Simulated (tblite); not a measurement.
Geometry relaxation of C4H16Si4 (part 4 of 4)

The same run, continued: C4H16Si4; GFN2-xTB geometry optimisation, gas phase (tblite 0.8.0). It belongs to a series of runs on one base structure; here: H on Si replaced by nPr.

Geometry of the input (Å):
```
C  -3.7058  -0.3547  -0.1092
C  -2.2228  -0.4807  -0.3745
C  -1.5668  0.7753  0.2158
Si 0.2456  0.8129  -0.0101
C  1.2447  0.2311  1.4342
Si 3.0364  0.2638  0.9325
Si 3.1454  -0.3970  -1.2188
Si 0.9508  -0.6179  -1.5987
H  -3.8481  0.2299  0.8103
H  -4.2086  0.2259  -0.9208
H  -4.2282  -1.3442  -0.0730
H  -1.9052  -1.3691  0.2353
H  -1.9776  -0.5897  -1.4221
H  -1.9396  0.9201  1.2409
H  -1.9935  1.6153  -0.3993
H  0.7140  2.1445  -0.4050
H  1.0318  -0.7869  1.7909
H  1.1298  0.9100  2.2845
H  3.7631  -0.7182  1.7287
H  3.6324  1.6112  1.0996
H  3.7063  0.7309  -1.9761
H  3.8747  -1.6333  -1.3884
H  0.5557  -0.1666  -2.9202
H  0.5536  -1.9930  -1.2822
```

Trajectory as extended XYZ, continued:
```
24
Properties=species:S:1:pos:R:3:forces:R:3 step=147 energy=-641.74580
C    -3.6125   -0.7025    0.2265    0.0180   0.0000   0.0220
C    -2.1337   -0.5437   -0.1109    0.0030  -0.0020  -0.0130
C    -1.6731    0.9051    0.0083    0.0000  -0.0140   0.0080
Si    0.2037    1.1281   -0.2681   -0.0110  -0.0130  -0.0090
C     1.1388    0.4924    1.2818    0.0050   0.0000  -0.0030
Si    3.0009    0.1407    1.0223    0.0160  -0.0350  -0.0200
Si    3.1100   -0.8376   -1.0845    0.0180   0.0010   0.0080
Si    1.1290   -0.0667   -2.0467   -0.0190   0.0010  -0.0100
H    -3.7944   -0.4202    1.2613   -0.0200   0.0020   0.0220
H    -4.2233   -0.0652   -0.4100    0.0210  -0.0070  -0.0240
H    -3.9316   -1.7336    0.0901   -0.0040  -0.0060   0.0030
H    -1.5439   -1.1748    0.5607   -0.0340   0.0170  -0.0080
H    -1.9573   -0.8965   -1.1295    0.0050  -0.0040  -0.0090
H    -1.9491    1.2777    0.9976    0.0050   0.0200  -0.0170
H    -2.2212    1.5111   -0.7162   -0.0070  -0.0160   0.0280
H     0.4309    2.5849   -0.3403    0.0080   0.0220  -0.0080
H     0.6696   -0.4370    1.6118   -0.0080   0.0110   0.0030
H     1.0132    1.1933    2.1063   -0.0110  -0.0050  -0.0050
H     3.4795   -0.6287    2.1795    0.0060  -0.0110  -0.0010
H     3.7074    1.4266    1.0846    0.0170   0.0260   0.0100
H     4.3181   -0.4433   -1.8234   -0.0050  -0.0070   0.0130
H     3.2195   -2.3039   -1.0315   -0.0050   0.0130   0.0030
H     1.3498    0.7543   -3.2457   -0.0030   0.0140   0.0120
H     0.2580   -1.1406   -2.5498    0.0050  -0.0080  -0.0020
24
Properties=species:S:1:pos:R:3:forces:R:3 step=152 energy=-641.74699
C    -3.5980   -0.7187    0.2304   -0.0160  -0.0010  -0.0030
C    -2.1166   -0.5530   -0.0919   -0.0050   0.0000   0.0170
C    -1.6730    0.9032   -0.0048    0.0000   0.0070  -0.0020
Si    0.2026    1.1458   -0.2694    0.0080   0.0080  -0.0120
C     1.1388    0.5098    1.2804    0.0030   0.0000  -0.0040
Si    2.9966    0.1247    1.0211   -0.0080   0.0070   0.0190
Si    3.0904   -0.8491   -1.0876   -0.0100  -0.0040   0.0000
Si    1.1265   -0.0370   -2.0551   -0.0010  -0.0070   0.0060
H    -3.7982   -0.4236    1.2592   -0.0060   0.0050  -0.0190
H    -4.2030   -0.0967   -0.4268    0.0090   0.0000  -0.0040
H    -3.9100   -1.7537    0.1032    0.0150   0.0020   0.0130
H    -1.5333   -1.1558    0.6081    0.0070  -0.0220   0.0090
H    -1.9200   -0.9352   -1.0968   -0.0050   0.0190   0.0100
H    -1.9626    1.3028    0.9694   -0.0050  -0.0070   0.0090
H    -2.2213    1.4835   -0.7487   -0.0160   0.0040  -0.0080
H     0.4183    2.6068   -0.3370    0.0000  -0.0170  -0.0020
H     0.6576   -0.4091    1.6217   -0.0070  -0.0060  -0.0120
H     1.0203    1.2178    2.0999    0.0180   0.0080  -0.0060
H     3.4529   -0.6524    2.1834    0.0080  -0.0100  -0.0190
H     3.7313    1.3968    1.0898   -0.0060  -0.0030   0.0040
H     4.3095   -0.4791   -1.8184    0.0140   0.0030  -0.0010
H     3.1693   -2.3176   -1.0415   -0.0070   0.0120   0.0080
H     1.3659    0.8027   -3.2373   -0.0010   0.0030   0.0060
H     0.2444   -1.0930   -2.5770    0.0110  -0.0010  -0.0110
24
Properties=species:S:1:pos:R:3:forces:R:3 step=158 energy=-641.74822
C    -3.5908   -0.7313    0.2334    0.0070   0.0010  -0.0060
C    -2.1069   -0.5606   -0.0733    0.0070   0.0060  -0.0020
C    -1.6761    0.9013   -0.0149   -0.0080   0.0010   0.0140
Si    0.2001    1.1578   -0.2721   -0.0180  -0.0060   0.0180
C     1.1413    0.5255    1.2779    0.0010   0.0010  -0.0060
Si    2.9934    0.1113    1.0223    0.0090   0.0250  -0.0090
Si    3.0768   -0.8572   -1.0883   -0.0020   0.0200  -0.0150
Si    1.1271   -0.0149   -2.0588    0.0180  -0.0010  -0.0150
H    -3.8114   -0.4073    1.2486    0.0010   0.0160   0.0030
H    -4.1886   -0.1347   -0.4528   -0.0150  -0.0160  -0.0040
H    -3.8864   -1.7738    0.1357   -0.0120   0.0000  -0.0050
H    -1.5277   -1.1499    0.6425    0.0060   0.0180  -0.0030
H    -1.8999   -0.9571   -1.0702    0.0110  -0.0100   0.0050
H    -1.9770    1.3179    0.9487    0.0010   0.0030   0.0150
H    -2.2286    1.4587   -0.7748    0.0200  -0.0070   0.0160
H     0.4063    2.6192   -0.3363   -0.0010   0.0000  -0.0020
H     0.6493   -0.3843    1.6290   -0.0040   0.0120   0.0030
H     1.0401    1.2440    2.0905   -0.0090  -0.0040  -0.0010
H     3.4376   -0.6804    2.1786    0.0040  -0.0110  -0.0050
H     3.7541    1.3693    1.0956   -0.0240  -0.0180   0.0070
H     4.3070   -0.5059   -1.8111   -0.0010  -0.0030   0.0010
H     3.1255   -2.3256   -1.0478    0.0000  -0.0130   0.0090
H     1.3818    0.8506   -3.2191    0.0040  -0.0090  -0.0040
H     0.2413   -1.0528   -2.6086    0.0070  -0.0030  -0.0130
24
Properties=species:S:1:pos:R:3:forces:R:3 step=163 energy=-641.74909
C    -3.5859   -0.7397    0.2336    0.0020  -0.0040   0.0000
C    -2.0987   -0.5669   -0.0569   -0.0080   0.0020   0.0030
C    -1.6784    0.8981   -0.0149    0.0120  -0.0010  -0.0040
Si    0.1956    1.1650   -0.2731    0.0220  -0.0070  -0.0110
C     1.1427    0.5391    1.2752   -0.0120  -0.0040   0.0090
Si    2.9901    0.1037    1.0213   -0.0150  -0.0340  -0.0180
Si    3.0668   -0.8576   -1.0926    0.0130  -0.0170   0.0000
Si    1.1292    0.0024   -2.0665   -0.0100   0.0080  -0.0020
H    -3.8207   -0.3929    1.2382   -0.0020   0.0010   0.0000
H    -4.1805   -0.1636   -0.4725    0.0040   0.0010  -0.0100
H    -3.8771   -1.7850    0.1535    0.0030  -0.0070   0.0120
H    -1.5230   -1.1394    0.6746   -0.0080  -0.0020   0.0130
H    -1.8767   -0.9793   -1.0442    0.0110   0.0010   0.0020
H    -1.9875    1.3288    0.9401    0.0000  -0.0100   0.0010
H    -2.2282    1.4370   -0.7882   -0.0100   0.0310   0.0030
H     0.3968    2.6269   -0.3359   -0.0080   0.0070  -0.0060
H     0.6398   -0.3612    1.6341    0.0090  -0.0100   0.0170
H     1.0497    1.2644    2.0825   -0.0050   0.0030   0.0020
H     3.4266   -0.7064    2.1683   -0.0080  -0.0010  -0.0050
H     3.7678    1.3464    1.1042    0.0010   0.0350   0.0120
H     4.3080   -0.5278   -1.8067   -0.0060  -0.0010  -0.0050
H     3.0928   -2.3280   -1.0477    0.0010   0.0080   0.0020
H     1.3939    0.8813   -3.2140    0.0080  -0.0040  -0.0090
H     0.2450   -1.0257   -2.6378    0.0060   0.0020  -0.0050
24
Properties=species:S:1:pos:R:3:forces:R:3 step=169 energy=-641.75030
C    -3.5789   -0.7518    0.2310   -0.0100   0.0010   0.0020
C    -2.0882   -0.5690   -0.0345    0.0020  -0.0050  -0.0030
C    -1.6793    0.9001   -0.0160   -0.0040  -0.0040   0.0000
Si    0.1945    1.1729   -0.2744   -0.0100   0.0030   0.0000
C     1.1419    0.5491    1.2751    0.0070   0.0000   0.0010
Si    2.9836    0.0889    1.0145   -0.0010   0.0210   0.0270
Si    3.0560   -0.8638   -1.1019   -0.0150  -0.0110   0.0090
Si    1.1290    0.0216   -2.0756    0.0020  -0.0020   0.0010
H    -3.8385   -0.3774    1.2198    0.0020   0.0000  -0.0050
H    -4.1660   -0.2042   -0.5040    0.0070  -0.0060  -0.0060
H    -3.8572   -1.8030    0.1783    0.0150   0.0150   0.0050
H    -1.5223   -1.1196    0.7217   -0.0090   0.0090   0.0030
H    -1.8409   -1.0014   -1.0071    0.0000  -0.0020  -0.0030
H    -1.9979    1.3418    0.9307    0.0210   0.0010   0.0110
H    -2.2284    1.4280   -0.7982   -0.0080  -0.0080   0.0000
H     0.3817    2.6379   -0.3408    0.0050  -0.0160   0.0010
H     0.6321   -0.3395    1.6525   -0.0020  -0.0060  -0.0030
H     1.0638    1.2874    2.0723    0.0010  -0.0020   0.0030
H     3.4097   -0.7405    2.1524   -0.0120   0.0070  -0.0070
H     3.7686    1.3284    1.1233   -0.0080  -0.0120  -0.0070
H     4.3034   -0.5488   -1.8092    0.0070  -0.0030  -0.0140
H     3.0604   -2.3343   -1.0509    0.0070   0.0110  -0.0080
H     1.4119    0.9113   -3.2098    0.0100   0.0080  -0.0120
H     0.2491   -0.9942   -2.6748   -0.0060   0.0020   0.0080
24
Properties=species:S:1:pos:R:3:forces:R:3 step=175 energy=-641.75084
C    -3.5714   -0.7597    0.2280    0.0110  -0.0050  -0.0020
C    -2.0795   -0.5688   -0.0220    0.0010   0.0010   0.0110
C    -1.6807    0.9026   -0.0185    0.0090   0.0000   0.0010
Si    0.1922    1.1811   -0.2742    0.0060  -0.0040  -0.0120
C     1.1400    0.5561    1.2753    0.0000  -0.0010  -0.0030
Si    2.9774    0.0825    1.0145    0.0080   0.0030   0.0000
Si    3.0451   -0.8673   -1.1032    0.0060   0.0180  -0.0190
Si    1.1288    0.0377   -2.0797    0.0100   0.0030  -0.0010
H    -3.8474   -0.3665    1.2044   -0.0050   0.0150   0.0020
H    -4.1539   -0.2382   -0.5282   -0.0080   0.0100  -0.0110
H    -3.8343   -1.8146    0.1976   -0.0100  -0.0210  -0.0010
H    -1.5217   -1.1019    0.7516    0.0110  -0.0080   0.0070
H    -1.8155   -1.0154   -0.9839   -0.0020   0.0040   0.0020
H    -1.9992    1.3524    0.9245   -0.0010  -0.0030   0.0020
H    -2.2325    1.4187   -0.8066   -0.0020  -0.0010   0.0040
H     0.3753    2.6455   -0.3374    0.0080   0.0060   0.0020
H     0.6260   -0.3284    1.6564   -0.0060  -0.0060  -0.0020
H     1.0708    1.2959    2.0716   -0.0120   0.0070   0.0020
H     3.3916   -0.7597    2.1457   -0.0020   0.0030   0.0120
H     3.7748    1.3126    1.1286   -0.0040  -0.0040  -0.0030
H     4.2951   -0.5665   -1.8147   -0.0070   0.0020   0.0030
H     3.0363   -2.3364   -1.0596    0.0020  -0.0180   0.0010
H     1.4259    0.9284   -3.2108    0.0000   0.0000   0.0070
H     0.2451   -0.9704   -2.6849   -0.0130   0.0000  -0.0010
24
Properties=species:S:1:pos:R:3:forces:R:3 step=180 energy=-641.75114
C    -3.5674   -0.7647    0.2256   -0.0020   0.0050   0.0000
C    -2.0734   -0.5705   -0.0103   -0.0020  -0.0060  -0.0030
C    -1.6789    0.9020   -0.0190   -0.0060  -0.0010   0.0060
Si    0.1933    1.1842   -0.2765   -0.0060   0.0080   0.0060
C     1.1395    0.5611    1.2753   -0.0060  -0.0030  -0.0080
Si    2.9747    0.0773    1.0146   -0.0060  -0.0070  -0.0080
Si    3.0396   -0.8677   -1.1075    0.0030  -0.0100   0.0110
Si    1.1291    0.0459   -2.0841   -0.0050  -0.0090   0.0010
H    -3.8559   -0.3578    1.1930   -0.0040  -0.0020   0.0020
H    -4.1445   -0.2546   -0.5433    0.0080  -0.0020  -0.0060
H    -3.8266   -1.8215    0.2051   -0.0020   0.0070   0.0080
H    -1.5203   -1.0941    0.7735    0.0000  -0.0060   0.0000
H    -1.8005   -1.0253   -0.9657    0.0090  -0.0040  -0.0010
H    -1.9989    1.3581    0.9203    0.0010  -0.0010   0.0070
H    -2.2348    1.4092   -0.8100    0.0090   0.0030  -0.0030
H     0.3744    2.6491   -0.3359    0.0060   0.0050  -0.0010
H     0.6212   -0.3203    1.6586    0.0010   0.0030  -0.0020
H     1.0714    1.3047    2.0689   -0.0020  -0.0090  -0.0090
H     3.3802   -0.7701    2.1456    0.0010   0.0050   0.0050
H     3.7793    1.3018    1.1322    0.0010   0.0020  -0.0020
H     4.2903   -0.5738   -1.8188    0.0070   0.0090  -0.0020
H     3.0248   -2.3381   -1.0658    0.0000   0.0020   0.0020
H     1.4326    0.9408   -3.2096   -0.0030   0.0010  -0.0020
H     0.2390   -0.9560   -2.6916   -0.0020   0.0090  -0.0030
24
Properties=species:S:1:pos:R:3:forces:R:3 step=186 energy=-641.75144
C    -3.5657   -0.7665    0.2219    0.0030   0.0000   0.0010
C    -2.0700   -0.5714   -0.0023    0.0050  -0.0030  -0.0010
C    -1.6780    0.9021   -0.0149    0.0040  -0.0020  -0.0010
Si    0.1929    1.1869   -0.2771    0.0050   0.0000   0.0000
C     1.1378    0.5616    1.2733    0.0040  -0.0030   0.0030
Si    2.9715    0.0724    1.0133    0.0010   0.0010   0.0090
Si    3.0382   -0.8694   -1.1096   -0.0070  -0.0050   0.0000
Si    1.1279    0.0474   -2.0850   -0.0060   0.0030   0.0050
H    -3.8664   -0.3450    1.1793    0.0020   0.0070  -0.0030
H    -4.1351   -0.2720   -0.5627   -0.0010   0.0000   0.0000
H    -3.8213   -1.8242    0.2183   -0.0010   0.0000  -0.0030
H    -1.5223   -1.0916    0.7877   -0.0020   0.0070   0.0020
H    -1.7875   -1.0299   -0.9533   -0.0010  -0.0040   0.0000
H    -1.9976    1.3607    0.9235   -0.0030  -0.0010  -0.0020
H    -2.2327    1.4065   -0.8086   -0.0070   0.0000   0.0050
H     0.3793    2.6514   -0.3344   -0.0040   0.0010  -0.0030
H     0.6171   -0.3166    1.6599   -0.0020  -0.0060  -0.0050
H     1.0719    1.3072    2.0649    0.0040  -0.0020   0.0010
H     3.3734   -0.7741    2.1468    0.0000   0.0020  -0.0030
H     3.7796    1.2947    1.1334    0.0000   0.0010  -0.0050
H     4.2863   -0.5699   -1.8242    0.0030   0.0020   0.0060
H     3.0230   -2.3397   -1.0715    0.0040   0.0000   0.0000
H     1.4343    0.9451   -3.2075   -0.0010   0.0020  -0.0030
H     0.2317   -0.9461   -2.6966    0.0000   0.0000  -0.0030
```

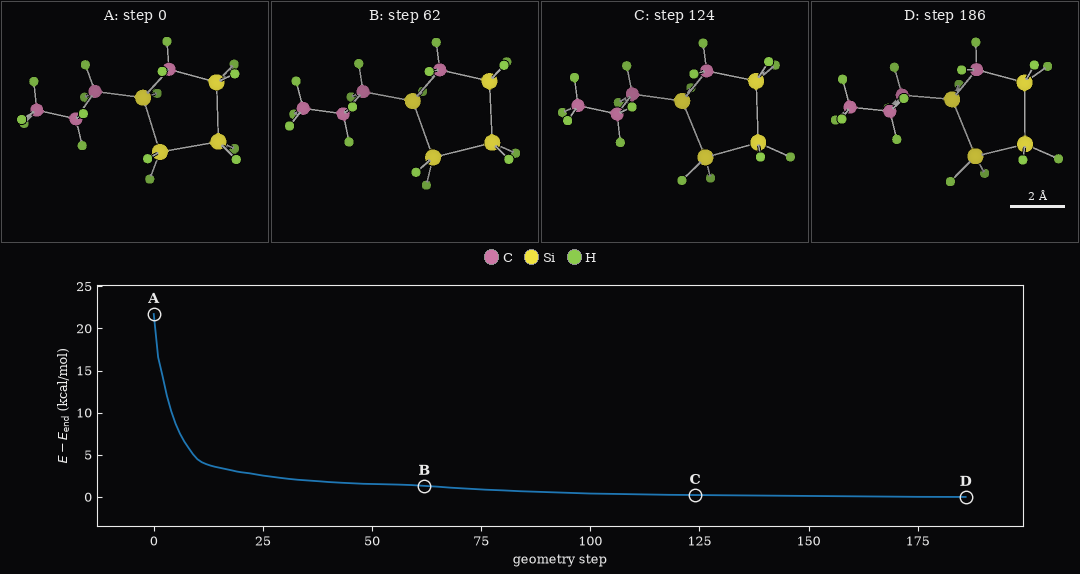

Frames of the relaxation (ball-and-stick view, seen on its broad side) above the curves, on which the letters mark them (steps are counted from 0).

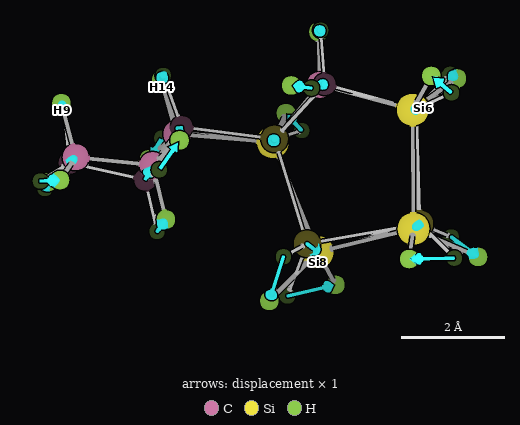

Start (faint) and end (solid) with the displacements as teal arrows, at true length (ball-and-stick view, seen on its broad side). The two geometries are laid on each other by the best rigid fit. The largest move after the best rigid fit is that of H24, 1.85 Å. By element the largest moves are H 1.85 Å, Si 0.88 Å, C 0.54 Å. Distances before and after: Si7–Si8 2.238 → 2.333 Å, C3–Si4 1.827 → 1.911 Å, Si4–Si8 2.251 → 2.333 Å, Si4–C5 1.850 → 1.920 Å. Among the angles that change: H21–Si7–H22 113.8° → 103.0°, Si7–Si6–H19 107.4° → 117.6°, Si4–C5–Si6 107.7° → 116.4°. The energy falls by 21.7 kcal/mol in 186 geometry steps. Largest force component: 2 eV/Å at the start, 0.009 eV/Å at the end. (Atoms are counted from 1 in the order of the input.)

Results in brief:

```csv
quantity,value
outcome,converged
total energy,−641.7514 eV
hardware,"1 CPU thread, shared host"
wall time,2.7 s
peak memory,0.18 GiB
```

Hardware used: one thread of Arm Neoverse V1. The machine was shared with other jobs.
